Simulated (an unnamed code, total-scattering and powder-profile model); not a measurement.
# Reading a pair distribution function

The sample is crystalline NaCu2Se2. G(r) = 4πr[ρ(r) − ρ₀] is calculated in real space: each pair gives a Gaussian of variance (Ui + Uj)(1 − δ₂/r² + Qbroad²r²) and weight bi bj/⟨b⟩², damped by exp(−(Qdamp r)²/2) and cut at Qmax. Settings: neutron weights, Uiso Se 0.006, Cu 0.0067, Na 0.0097 Å², Qmax 25 Å⁻¹, Qdamp 0.017 Å⁻¹, Qbroad 0.017 Å⁻¹, δ₂ 0 Å², r up to 12.0 Å.

r in Å, G in Å⁻²: 1.00 -0.7, 1.20 -0.8, 1.40 -0.9, 1.60 -1.1, 1.80 -1.2, 2.00 -1.3, 2.20 -0.8, 2.40 4.1, 2.60 2.1, 2.80 -0.3, 3.00 -1.4, 3.20 -0.2, 3.40 -1.3, 3.60 -0.7, 3.80 3.0, 4.00 0.1, 4.20 -1.8, 4.40 1.0, 4.60 1.7, 4.80 -2.6, 5.00 -2.7, 5.20 0.6, 5.40 3.8, 5.60 -2.6, 5.80 -1.7, 6.00 0.7, 6.20 -0.8, 6.40 -0.1, 6.60 2.5, 6.80 -0.9, 7.00 3.1, 7.20 -0.6, 7.40 -2.6, 7.60 1.9, 7.80 -2.7, 8.00 -0.9, 8.20 -1.7, 8.40 4.1, 8.60 1.8, 8.80 0.1, 9.00 1.3, 9.20 0.6, 9.40 -2.8, 9.60 0.2, 9.80 0.2, 10.00 -0.6, 10.20 -1.2, 10.40 0.7, 10.60 1.6, 10.80 1.8, 11.00 -4.2, 11.20 -1.2, 11.40 0.2, 11.60 2.1, 11.80 1.3, 12.00 -1.9

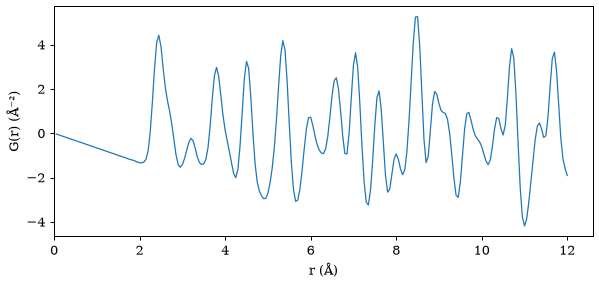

**Question.** Assign the peaks at low r and give the coordination.

| maximum (Å) | G (Å⁻²) | heaviest pairs near it |
| --- | --- | --- |
| 2.44 | 4.4 | Se–Cu 2.433 Å, 4 per Se on average |
| 3.21 | -0.2 | Se–Na 3.207 Å, 4 per Se on average |
| 3.80 | 3.0 | Se–Se 3.799 Å, 4 per Se on average; Cu–Cu 3.799 Å, 4 per Cu on average; Cu–Na 3.783 Å, 4 per Cu on average |

Weights bi bj/⟨b⟩² an atom pair: Se–Se 1.30, Se–Cu 1.25, Se–Na 0.59, Cu–Cu 1.22, Cu–Na 0.57, Na–Na 0.27.

Further pairs under 3.3 Å, not among the heaviest above: Cu–Cu 2.686 Å, 4 per Cu.

Some elements scatter nearly alike (Se and Cu), so their split among the neighbours comes from the model, not from G(r).

Below the shortest distance G follows −4πρ₀r with ρ₀ = 0.0529 Å⁻³, a slope of -0.665 Å⁻³. The cut at Qmax adds ripples of period 2π/Qmax = 0.25 Å.

The structure:

Space group Fmmm (no. 69), a = 5.3720 Å, b = 5.3731 Å, c = 13.0865 Å.

```
site  atom    x    y       z
  8i    Se  1/2    0  0.3661
  8f    Cu  3/4  1/4     1/4
  4b    Na  1/2    0       0
```

A made-up structure: cell and coordinates come from a PBEsol relaxation of a made-up starting structure.

Measured cost: 56 s on 4 threads of Arm Neoverse V2, shared host (unnamed code, cell relaxation, PBEsol, spin-polarised, NaCu2Se2, 5 atoms, k-mesh 7×7×7, cutoff 420 eV).

[Logs are printed without paths, hosts, clocks, repeated set-up lines and the standing remarks that a program may print on its own settings, such as how far it seeks lower states.]

[A formula made up here can match a known compound.]
